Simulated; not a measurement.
**ZrTi3N4: a closer look at a trial structure**

Aim: for this structure of ZrTi3N4, get its elastic tensor and see how the gap depends on the functional.

Method: DFT PBE, scalar-relativistic, plane waves, PAW, unless a step names another level.

1 further run of the same task is left out (it didn't finish).

### Step 1. The starting structure

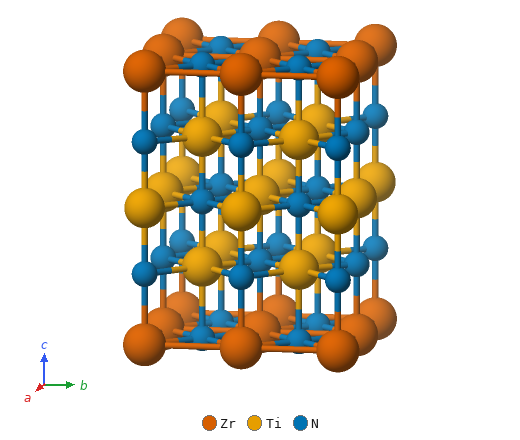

Start, viewed slightly off an axis; zirconium orange, titanium amber, nitrogen blue. 2×2×1 cells are drawn. Atoms on the faces are drawn again on the opposite ones.

Coordinates:

```
CELL_PARAMETERS angstrom
3.08469 0.00000 0.00000
0.00000 3.08469 0.00000
0.00000 0.00000 8.68915
ATOMIC_POSITIONS crystal
Zr 0.00000 0.00000 0.00000
Ti 0.00000 0.00000 0.50000
Ti 0.50000 0.50000 0.26259
Ti 0.50000 0.50000 0.73741
N 0.00000 0.00000 0.74170
N 0.50000 0.50000 0.50000
N 0.00000 0.00000 0.25830
N 0.50000 0.50000 0.00000
```

The cell was relaxed beforehand at this level, from a generated guess; it needn't be the stable form of this composition. At a tolerance of 0.05 Å it has space group P4/mmm (No. 123); it has 10.33 Å³/atom, an uncorrected energy of -1.67 eV/atom over the elements and, on its mesh, gap none (metal).

### Step 2. Strained cells: the elastic tensor

Input file input.yaml:

```yaml
crystal:
  lattice:
    - [3.0866095279, 0.0, 0.0]
    - [0.0, 3.0866095279, 0.0]
    - [0.0, 0.0, 8.6907707018]
  atoms:
    - { symbol: Zr, position: [0.0, 0.0, 0.0] }
    - { symbol: Ti, position: [0.0, 0.0, 0.5] }
    - { symbol: Ti, position: [0.5, 0.5, 0.262624499] }
    - { symbol: Ti, position: [0.5, 0.5, 0.737375501] }
    - { symbol: "N", position: [0.0, 0.0, 0.7417271763] }
    - { symbol: "N", position: [0.5, 0.5, 0.5] }
    - { symbol: "N", position: [0.0, 0.0, 0.2582728237] }
    - { symbol: "N", position: [0.5, 0.5, 0.0] }
basis:
  ecutwfc: 420
kpoints:
  mp_grid: { grid: [12, 12, 6] }
hamiltonian:
  xc: pbe
scf:
  occupations: { method: fermi_dirac, width: 0.15 }
output:
  forces: true
  stress: true
  eigenvalues: true
elastic:
  mode: relaxed_ion
  amplitude: 0.005
  stencil: two_point
```

Run with:

```
$ dft run input.yaml --threads 4 --pin off --max-ram 8192MiB --backend cpu --events-out ev --progress --plain --runs-dir out
```

Log:

```text
Warning: RAYON_NUM_THREADS=4 ignored (pool sized by the plan → 4); use --threads N
band count auto-derived: 46 (N_el = 68.0; filled up to band 34; 42 by the electrons, moments and atoms)
Engine: dft, x86_64-unknown-linux-gnu
Pseudopotentials: kind: paw
Pseudopotential: Zr, paw, valence charge 12, recommended cutoff 420 eV (normal), Zr.paw
Pseudopotential: Ti, paw, valence charge 12, recommended cutoff 420 eV (normal), Ti.paw
Pseudopotential: N, paw, valence charge 5, recommended cutoff 420 eV (normal), N.paw
Functional definition: PBE
  parameter kappa = 0.804
  parameter beta = 0.06672455060314922
  exchange = pbe_x(kappa = kappa, mu = beta*pi^2/3)
  correlation = pbe_c(beta = beta)
Crystal: 8 atoms, lattice volume = 82.798 Å³
Basis set: ecut = 420 eV, 1645 PW (Γ), exchange–correlation on 48×48×120 points (8 copies of the dense FFT grid, shifted against one another)
Bands: 46, of which v1, the nominal top of the filled ones, is band 34 counted from 1 (33 counted from 0)
Symmetry: 16 space group operations
Space group: P4/mmm (ITA 123), of the structure as read, at distance tolerance 4.4e-5 Å
k-points: 112 of 864
Non-local potential: Zr, projectors of the file, l = 0: 3, l = 1: 2, l = 2: 2, l = 3: 2
Non-local potential: Ti, projectors of the file, l = 0: 3, l = 1: 2, l = 2: 3, l = 3: 1
Non-local potential: N, projectors of the file, l = 0: 2, l = 1: 2, l = 2: 1
PAW form: soft (Blöchl's): semilocal exchange-correlation on the pseudo side does not see the compensation charge
PAW one-centre angular grid: Zr, 590 points (default); XC on 64 Gauss nodes
PAW one-centre angular grid: Ti, 590 points (default); XC on 64 Gauss nodes
PAW one-centre angular grid: N, 110 points (default); XC on 64 Gauss nodes
Initial density: superposition of atomic densities (neutral atoms: chi_scale 0, normalization atom), corrected by the library's trained network
Initial wavefunctions: pseudopotential atomic-orbital guess
Functional: x = pbe(κ = 0.804, μ = 0.2195149727645171), c = pbe(β = 0.06672455060314922)
SCF iter   1: F=—  HF=-13232.336376 eV  |F-HF|=—  |Δ(HF+E_count)|=         —  Δρ=2.42e-3  dr2=8.03e-3  ethr=1.77e-3  ⟨swp⟩=4.6  Hψ=19348  notcnv=0
preconditioner: auto → Kerker (q_TF=auto, 2.640 Å⁻¹)  [metal: Δε(μ)=0.008 eV  Ē_g=8.754 eV  σ=0.150 eV  W_gap=0.01  n_scr=26 (ndim 8)  ℏωp=24.5 eV  f_vac=0.000  D(μ)=3.36/eV (n_scr^D=26)]
SCF iter   2: F=—  HF=-13232.335092 eV  |F-HF|=—  |Δ(HF+E_count)|=   1.28e-3  Δρ=1.34e-3  dr2=3.79e-3  ethr=1.18e-5  ⟨swp⟩=1.6  Hψ=6118  notcnv=0
SCF iter   3: F=—  HF=-13232.334747 eV  |F-HF|=—  |Δ(HF+E_count)|=   3.46e-4  Δρ=2.85e-4  dr2=2.84e-4  ethr=5.57e-6  ⟨swp⟩=1.8  Hψ=5520  notcnv=0
SCF iter   4: F=—  HF=-13232.334708 eV  |F-HF|=—  |Δ(HF+E_count)|=   3.87e-5  Δρ=8.55e-5  dr2=3.64e-5  ethr=4.17e-7  ⟨swp⟩=1.6  Hψ=5342  notcnv=0
SCF iter   5: F=—  HF=-13232.334864 eV  |F-HF|=—  |Δ(HF+E_count)|=   1.56e-4  Δρ=3.20e-5  dr2=1.93e-6  ethr=5.35e-8  ⟨swp⟩=2.1  Hψ=6419  notcnv=0
SCF iter   6: F=—  HF=-13232.334866 eV  |F-HF|=—  |Δ(HF+E_count)|=   2.36e-6  Δρ=8.44e-6  dr2=1.56e-7  ethr=2.84e-9  ⟨swp⟩=2.4  Hψ=7394  notcnv=0
SCF iter   7: F=—  HF=-13232.334866 eV  |F-HF|=—  |Δ(HF+E_count)|=   2.00e-8  Δρ=2.28e-6  dr2=8.79e-9  ethr=2.30e-10  ⟨swp⟩=2.2  Hψ=6675  notcnv=0
SCF iter   8: F=—  HF=-13232.334866 eV  |F-HF|=—  |Δ(HF+E_count)|=   1.10e-9  Δρ=6.90e-7  dr2=7.13e-10  ethr=1.29e-11  ⟨swp⟩=2.1  Hψ=7390  notcnv=0
SCF iter   9: F=—  HF=-13232.334866 eV  |F-HF|=—  |Δ(HF+E_count)|=  4.18e-11  Δρ=1.86e-7  dr2=3.01e-11  ethr=1.05e-12  ⟨swp⟩=2.6  Hψ=8161  notcnv=0
SCF iter  10: F=—  HF=-13232.334866 eV  |F-HF|=—  |Δ(HF+E_count)|=  1.82e-12  Δρ=4.90e-8  dr2=1.97e-12  ethr=4.43e-14 (applied; sched 1.00e-12)  ⟨swp⟩=2.0  Hψ=8355  notcnv=0
SCF iter  11: F=—  HF=-13232.334866 eV  |F-HF|=—  |Δ(HF+E_count)|=    0.00e0  Δρ=1.30e-8  dr2=1.85e-13  ethr=2.90e-15 (applied; sched 1.00e-12)  ⟨swp⟩=2.0  Hψ=8576  notcnv=0
SCF iter  12: F=-13232.334866 eV  HF=-13232.334866 eV  |F-HF|=1.82e-12  |Δ(HF+E_count)|=  1.82e-12  Δρ=3.04e-9  dr2=1.12e-14  ethr=1.00e-12  ⟨swp⟩=3.9  Hψ=13713  notcnv=0
the search or the solves at the SCF's close seem to have found levels that the self-consistency loop had missed (the run counts 1). By its estimate they hold 4.00e-11 electrons. The energies and the density leave them out; if the run goes on with those levels, later outputs use occupations computed again with them
SCF 1 converged in 12 iterations: F = -13232.334866 eV  dr2 = 1.12e-14
relax step   1: F+E_penalty+E_count = -13232.33486585 eV  Δ(F+E_penalty+E_count) = +0.000e0 eV  max|allowed force component| = 5.395e-4 eV/Å  Δτ_max = 0.0000 Å  (12 SCF iters, accepted)
[... from here on, the SCF cycles and remarks between the steps are left out ...]
relax step   2: F+E_penalty+E_count = -13232.33486587 eV  Δ(F+E_penalty+E_count) = -1.923e-8 eV  max|allowed force component| = 3.359e-4 eV/Å  Δτ_max = 0.0000 Å  (9 SCF iters, accepted)
relax step   3: F+E_penalty+E_count = -13232.33486588 eV  Δ(F+E_penalty+E_count) = -1.127e-8 eV  max|allowed force component| = 2.456e-5 eV/Å  Δτ_max = 0.0000 Å  (10 SCF iters, accepted)
relax step   1: F+E_penalty+E_count = -13232.33169506 eV  Δ(F+E_penalty+E_count) = +0.000e0 eV  max|allowed force component| = 4.342e-3 eV/Å  Δτ_max = 0.0000 Å  (12 SCF iters, accepted)
relax step   2: F+E_penalty+E_count = -13232.33169715 eV  Δ(F+E_penalty+E_count) = -2.090e-6 eV  max|allowed force component| = 9.652e-5 eV/Å  Δτ_max = 0.0004 Å  (9 SCF iters, accepted)
relax step   3: F+E_penalty+E_count = -13232.33169715 eV  Δ(F+E_penalty+E_count) = -5.912e-10 eV  max|allowed force component| = 7.529e-6 eV/Å  Δτ_max = 0.0000 Å  (10 SCF iters, accepted)
relax step   1: F+E_penalty+E_count = -13232.33175974 eV  Δ(F+E_penalty+E_count) = +0.000e0 eV  max|allowed force component| = 4.458e-3 eV/Å  Δτ_max = 0.0000 Å  (12 SCF iters, accepted)
relax step   2: F+E_penalty+E_count = -13232.33176194 eV  Δ(F+E_penalty+E_count) = -2.196e-6 eV  max|allowed force component| = 3.366e-5 eV/Å  Δτ_max = 0.0005 Å  (9 SCF iters, accepted)
relax step   1: F+E_penalty+E_count = -13232.33119741 eV  Δ(F+E_penalty+E_count) = +0.000e0 eV  max|allowed force component| = 5.041e-2 eV/Å  Δτ_max = 0.0000 Å  (11 SCF iters, accepted)
relax step   2: F+E_penalty+E_count = -13232.33143790 eV  Δ(F+E_penalty+E_count) = -2.405e-4 eV  max|allowed force component| = 2.940e-3 eV/Å  Δτ_max = 0.0050 Å  (11 SCF iters, accepted)
relax step   3: F+E_penalty+E_count = -13232.33143882 eV  Δ(F+E_penalty+E_count) = -9.197e-7 eV  max|allowed force component| = 1.912e-5 eV/Å  Δτ_max = 0.0003 Å  (9 SCF iters, accepted)
relax step   1: F+E_penalty+E_count = -13232.33138433 eV  Δ(F+E_penalty+E_count) = +0.000e0 eV  max|allowed force component| = 4.787e-2 eV/Å  Δτ_max = 0.0000 Å  (12 SCF iters, accepted)
relax step   2: F+E_penalty+E_count = -13232.33162732 eV  Δ(F+E_penalty+E_count) = -2.430e-4 eV  max|allowed force component| = 5.023e-3 eV/Å  Δτ_max = 0.0045 Å  (10 SCF iters, accepted)
relax step   3: F+E_penalty+E_count = -13232.33163001 eV  Δ(F+E_penalty+E_count) = -2.688e-6 eV  max|allowed force component| = 6.392e-5 eV/Å  Δτ_max = 0.0005 Å  (9 SCF iters, accepted)
relax step   4: F+E_penalty+E_count = -13232.33163001 eV  Δ(F+E_penalty+E_count) = -3.420e-10 eV  max|allowed force component| = 3.580e-6 eV/Å  Δτ_max = 0.0000 Å  (10 SCF iters, accepted)
relax step   1: F+E_penalty+E_count = -13232.33393245 eV  Δ(F+E_penalty+E_count) = +0.000e0 eV  max|allowed force component| = 4.774e-3 eV/Å  Δτ_max = 0.0000 Å  (10 SCF iters, accepted)
relax step   2: F+E_penalty+E_count = -13232.33393411 eV  Δ(F+E_penalty+E_count) = -1.659e-6 eV  max|allowed force component| = 1.672e-3 eV/Å  Δτ_max = 0.0007 Å  (9 SCF iters, accepted)
relax step   3: F+E_penalty+E_count = -13232.33393484 eV  Δ(F+E_penalty+E_count) = -7.303e-7 eV  max|allowed force component| = 2.645e-4 eV/Å  Δτ_max = 0.0003 Å  (10 SCF iters, accepted)
relax step   4: F+E_penalty+E_count = -13232.33393485 eV  Δ(F+E_penalty+E_count) = -9.399e-9 eV  max|allowed force component| = 4.501e-6 eV/Å  Δτ_max = 0.0000 Å  (14 SCF iters, accepted)
relax step   1: F+E_penalty+E_count = -13232.33393245 eV  Δ(F+E_penalty+E_count) = +0.000e0 eV  max|allowed force component| = 4.774e-3 eV/Å  Δτ_max = 0.0000 Å  (10 SCF iters, accepted)
relax step   2: F+E_penalty+E_count = -13232.33393485 eV  Δ(F+E_penalty+E_count) = -2.396e-6 eV  max|allowed force component| = 1.534e-4 eV/Å  Δτ_max = 0.0004 Å  (9 SCF iters, accepted)
relax step   3: F+E_penalty+E_count = -13232.33393485 eV  Δ(F+E_penalty+E_count) = -2.816e-9 eV  max|allowed force component| = 3.550e-6 eV/Å  Δτ_max = 0.0000 Å  (10 SCF iters, accepted)
relax step   1: F+E_penalty+E_count = -13232.33344998 eV  Δ(F+E_penalty+E_count) = +0.000e0 eV  max|allowed force component| = 9.830e-5 eV/Å  Δτ_max = 0.0000 Å  (10 SCF iters, accepted)
relax step   2: F+E_penalty+E_count = -13232.33344999 eV  Δ(F+E_penalty+E_count) = -1.159e-9 eV  max|allowed force component| = 7.724e-6 eV/Å  Δτ_max = 0.0000 Å  (10 SCF iters, accepted)
relax step   1: F+E_penalty+E_count = -13232.33344998 eV  Δ(F+E_penalty+E_count) = +0.000e0 eV  max|allowed force component| = 9.830e-5 eV/Å  Δτ_max = 0.0000 Å  (10 SCF iters, accepted)
relax step   2: F+E_penalty+E_count = -13232.33344999 eV  Δ(F+E_penalty+E_count) = -7.967e-10 eV  max|allowed force component| = 5.400e-5 eV/Å  Δτ_max = 0.0000 Å  (10 SCF iters, accepted)
relax step   3: F+E_penalty+E_count = -13232.33344999 eV  Δ(F+E_penalty+E_count) = -3.492e-10 eV  max|allowed force component| = 1.032e-5 eV/Å  Δτ_max = 0.0000 Å  (10 SCF iters, accepted)
iter 1 solved again at ethr=8.88e-11 eV; its pass at ethr=3.10e-3 eV (dr2=6.04e-8 eV) is discarded
SCF iter   1: F=—  HF=-13232.333288 eV  |F-HF|=—  |Δ(HF+E_count)|=         —  Δρ=1.20e-5  dr2=4.98e-8  ethr=8.88e-11  ⟨swp⟩=2.1  Hψ=33103  notcnv=0
preconditioner: auto → Kerker (q_TF=auto, 2.640 Å⁻¹)  [metal: Δε(μ)=0.002 eV  Ē_g=8.760 eV  σ=0.150 eV  W_gap=0.00  n_scr=26 (ndim 8)  ℏωp=24.5 eV  f_vac=0.000  D(μ)=3.36/eV (n_scr^D=26)]
SCF iter   2: F=—  HF=-13232.333450 eV  |F-HF|=—  |Δ(HF+E_count)|=   1.62e-4  Δρ=5.35e-6  dr2=1.11e-8  ethr=7.33e-11  ⟨swp⟩=3.0  Hψ=17437  notcnv=0
SCF iter   3: F=—  HF=-13232.333450 eV  |F-HF|=—  |Δ(HF+E_count)|=   2.39e-9  Δρ=3.62e-6  dr2=4.58e-9  ethr=1.63e-11  ⟨swp⟩=1.0  Hψ=7918  notcnv=0
SCF iter   4: F=—  HF=-13232.333450 eV  |F-HF|=—  |Δ(HF+E_count)|=   1.67e-9  Δρ=2.14e-6  dr2=1.55e-9  ethr=6.73e-12  ⟨swp⟩=1.1  Hψ=7921  notcnv=0
SCF iter   5: F=—  HF=-13232.333450 eV  |F-HF|=—  |Δ(HF+E_count)|=  4.40e-10  Δρ=1.60e-6  dr2=8.66e-10  ethr=2.28e-12  ⟨swp⟩=1.0  Hψ=7912  notcnv=0
SCF iter   6: F=—  HF=-13232.333450 eV  |F-HF|=—  |Δ(HF+E_count)|=  2.98e-10  Δρ=1.11e-6  dr2=4.25e-10  ethr=1.27e-12  ⟨swp⟩=1.0  Hψ=7912  notcnv=0
SCF iter   7: F=—  HF=-13232.333450 eV  |F-HF|=—  |Δ(HF+E_count)|=  4.73e-11  Δρ=1.01e-6  dr2=3.56e-10  ethr=6.25e-13 (applied; sched 1.00e-12)  ⟨swp⟩=1.0  Hψ=7912  notcnv=0
SCF iter   8: F=—  HF=-13232.333450 eV  |F-HF|=—  |Δ(HF+E_count)|=  4.91e-11  Δρ=8.86e-7  dr2=2.71e-10  ethr=5.24e-13 (applied; sched 1.00e-12)  ⟨swp⟩=1.0  Hψ=7912  notcnv=0
SCF iter   9: F=—  HF=-13232.333450 eV  |F-HF|=—  |Δ(HF+E_count)|=  1.40e-10  Δρ=3.71e-7  dr2=4.66e-11  ethr=3.99e-13 (applied; sched 1.00e-12)  ⟨swp⟩=1.7  Hψ=8081  notcnv=0
SCF iter  10: F=—  HF=-13232.333450 eV  |F-HF|=—  |Δ(HF+E_count)|=  2.91e-11  Δρ=1.31e-8  dr2=2.05e-13  ethr=6.86e-14 (applied; sched 1.00e-12)  ⟨swp⟩=2.1  Hψ=11857  notcnv=0
SCF iter  11: F=-13232.333450 eV  HF=-13232.333450 eV  |F-HF|=1.82e-12  |Δ(HF+E_count)|=  1.82e-12  Δρ=6.20e-9  dr2=8.59e-14  ethr=1.00e-12  ⟨swp⟩=4.0  Hψ=21636  notcnv=0
SCF 36 converged in 11 iterations: F = -13232.333450 eV  dr2 = 8.59e-14
SCF converged after 12 iterations
Free energy (F): -13232.334866 eV
Harris-Foulkes:  -13232.334866 eV  (|F-HF|=0.00e0)
Internal energy: -13232.082893 eV  (E = F + TS)
E sigma→0 (E₀):  -13232.208880 eV
Entropy (-TS):   -0.251973 eV (-31.497 meV/atom)
Fermi energy:    16.911127 eV
--- Per-component energies (eV) ---
  E_band       = -320.706177
  E_kinetic    = 1685.393642
  E_local      = -3115.164910  (includes V_loc(G=0)·N_el)
  E_nonlocal   = 277.684471
  E_hartree    = 1184.815789
  E_xc         = -703.081171
  E_vxc        = -874.237159  (∫ρ·V_xc dr)
  E_paw        = -6602.355445  (= ΣΔE_a)
  E_vpaw       = -664.014565  (= ΣTr[D̂ρ^β])
  E_aug_tail   = 0.000770  (compensation charges beyond the density's cutoff)
  E_ewald      = -5959.376038
  E_smearing   = -0.251973  (= −TS)
  E_closure    = -0.000000  (closes the sum)
  Σ components = -13232.334866   (vs F -13232.334866, Δ=0.00e0)
--- Forces (eV/Å), atoms counted from 1 ---
  atom   1  Zr    -0.00000000    -0.00000000     0.00000000
  atom   2  Ti    -0.00000000    -0.00000000     0.00000000
  atom   3  Ti     0.00000000     0.00000000     0.00000934
  atom   4  Ti     0.00000000     0.00000000    -0.00000934
  atom   5  N      0.00000000     0.00000000     0.00002461
  atom   6  N      0.00000000     0.00000000     0.00000000
  atom   7  N      0.00000000     0.00000000    -0.00002461
  atom   8  N      0.00000000     0.00000000     0.00000000
  max |Σ_I F_I| component: 2.96e-30 eV/Å
--- Stress (GPa, compression-positive) ---
        0.006379       0.000000       0.000000
        0.000000       0.006379       0.000000
        0.000000       0.000000       0.004968
  P = ⅓ Tr σ = 0.0059 GPa (0.059 kbar)
--- Band table (eV; the first three rows and the last of 112) ---
  k-point 0: bands = ["-40.9398", "-40.9143", "-40.8378", "-32.2748", "-17.3577", "-17.2330", "-17.1551", "-17.1551", "-17.0915", "-17.0915", "-17.0098", "-16.9989", "-16.9989", "-10.5788", "-10.0929", "-10.0929", "0.1844", "1.0570", "1.3566", "1.3794", "10.8696", "11.0179", "11.5906", "13.4930", "13.4930", "13.6223", "13.6223", "13.8239", "13.9229", "13.9229", "14.6896", "14.7104", "14.7104", "14.8218", "15.0875", "16.3783", "16.3783", "16.4442", "17.4315", "17.5829", "17.8772", "18.2945", "18.5810", "18.5810", "19.0860", "19.0860"]
[... 3 lines left out ...]
--- Elastic constants: 4 strain directions × 2 members + reference (group order 16) ---
  dense FFT box of the reference and of every strained cell: 24×24×60
  strains applied: 11, 33, 23, 12; error gains: componentwise 1.00 (the most a stress slope's error grows in a printed constant), spectral 1.41 (1 for all six strains in a standard setting)
  reference relaxed by the batch: 3 steps; max|allowed force component| 5.40e-4 eV/Å at the deck's positions, 2.46e-5 at the last accepted step, 2.46e-5 by the solve of record
  largest displacement 5.4e-5 Å; the constants are those of the deck's cell at these positions:
  atoms:
    - { symbol: Zr, position: [-3.034792876599512e-39, 5.2811346627099356e-40, 0.0] }
    - { symbol: Ti, position: [5.355516841057963e-40, 5.206752484361908e-41, 0.5] }
    - { symbol: Ti, position: [0.5, 0.5, 0.2626306992509686] }
    - { symbol: Ti, position: [0.5, 0.5, 0.7373693007490314] }
    - { symbol: N, position: [5.355516841057963e-40, 2.305847528788845e-40, 0.7417259637840301] }
    - { symbol: N, position: [0.5, 0.5, 0.5] }
    - { symbol: N, position: [5.950574267842181e-41, -1.2644970319164635e-40, 0.25827403621596967] }
    - { symbol: N, position: [0.5, 0.5, 0.0] }
  C = ∂σ_k/∂η_j (tension-positive GPa; Voigt order 11 22 33 23 13 12):
       479.478    182.414    114.070      0.000      0.000     -0.000
       182.414    479.478    114.070      0.000      0.000     -0.000
       114.088    114.088    524.459      0.000      0.000     -0.000
         0.000      0.000      0.000    143.589      0.000      0.000
         0.000      0.000      0.000      0.000    143.589      0.000
        -0.000     -0.000      0.000      0.000      0.000    212.456
  reference stress σ⁰ (GPa):     -0.006     -0.006     -0.005     -0.000     -0.000     -0.000
  C* (energy form; C + prestress term) asymmetry max|C*_kj − C*_jk| = 1.996e-2 GPa — a small one proves nothing (zero by symmetry where the batch's group is 432, −43m or m−3m); a large one is finite-difference/SCF noise where every solve meets its electron count
  moduli (Voigt/Reuss/Hill, GPa): K = 256.06/255.97/256.01   G = 171.45/165.82/168.64   E = 414.83   ν = 0.230
  mechanically stable: yes (min eigenvalue of sym C = 143.59 GPa)
  the stresses are not corrected for the forces that the relaxations left standing (`elastic.f_tol`)
  strain η (Voigt 11):  stress-route row diagonal C_11 = 479.48 GPa, energy-path curvature d²(F+E_count+ΔE)/dδ²/Ω₀ = 479.44 GPa
         δ    σ_11 (GPa)             F (eV)   n_scf  n_hpsi   n_pw
    -5.000e-3      -2.4433      -13232.3316971      11  163162   1640   relax 3 steps, max|allowed force component| 7.53e-6 eV/Å
     5.000e-3       2.3515      -13232.3317619      11  161983   1656   relax 2 steps, max|allowed force component| 3.37e-5 eV/Å
  strain η (Voigt 33):  stress-route row diagonal C_33 = 524.46 GPa, energy-path curvature d²(F+E_count+ΔE)/dδ²/Ω₀ = 524.38 GPa
         δ    σ_33 (GPa)             F (eV)   n_scf  n_hpsi   n_pw
    -5.000e-3      -2.7133      -13232.3314388      11   93092   1648   relax 3 steps, max|allowed force component| 1.91e-5 eV/Å
     5.000e-3       2.5313      -13232.3316300      12  106132   1653   relax 4 steps, max|allowed force component| 3.58e-6 eV/Å
  strain η (Voigt 23):  stress-route row diagonal C_44 = 143.59 GPa, energy-path curvature d²(F+E_count+ΔE)/dδ²/Ω₀ = 143.62 GPa
         δ    σ_23 (GPa)             F (eV)   n_scf  n_hpsi   n_pw
    -5.000e-3      -0.7179      -13232.3339348      12  249148   1648   relax 4 steps, max|allowed force component| 4.50e-6 eV/Å
     5.000e-3       0.7179      -13232.3339348      12  249036   1648   relax 3 steps, max|allowed force component| 3.55e-6 eV/Å
  strain η (Voigt 12):  stress-route row diagonal C_66 = 212.46 GPa, energy-path curvature d²(F+E_count+ΔE)/dδ²/Ω₀ = 212.46 GPa
         δ    σ_12 (GPa)             F (eV)   n_scf  n_hpsi   n_pw
    -5.000e-3      -1.0623      -13232.3334500      11  143340   1645   relax 2 steps, max|allowed force component| 7.72e-6 eV/Å
     5.000e-3       1.0623      -13232.3334500      11  143267   1645   relax 3 steps, max|allowed force component| 1.03e-5 eV/Å
```

Run time: 3.6 min. Hardware: 4 threads of Intel Xeon 6975P-C (Granite Rapids), shared host; peak memory 1.2 GiB.

What follows for a polycrystal (Hill averages; density 5.833 g/cm³):

| quantity | value |
| --- | --- |
| bulk modulus B | 256.0 GPa |
| shear modulus G | 168.6 GPa |
| B/G | 1.52 |
| universal anisotropy index | 0.17 |
| sound speeds v_l, v_t | 9079, 5377 m/s |
| Debye temperature Θ | 814 K |

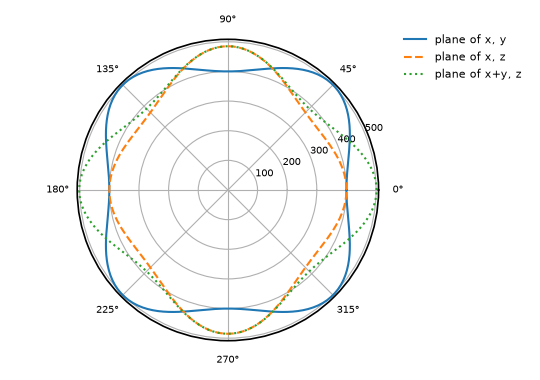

Young's modulus (GPa, as the radius) by direction in planes through the Cartesian axes; the angle runs from the first direction named to the second, and planes that repeat another are left out.

(Continued in part 2 of 2.)
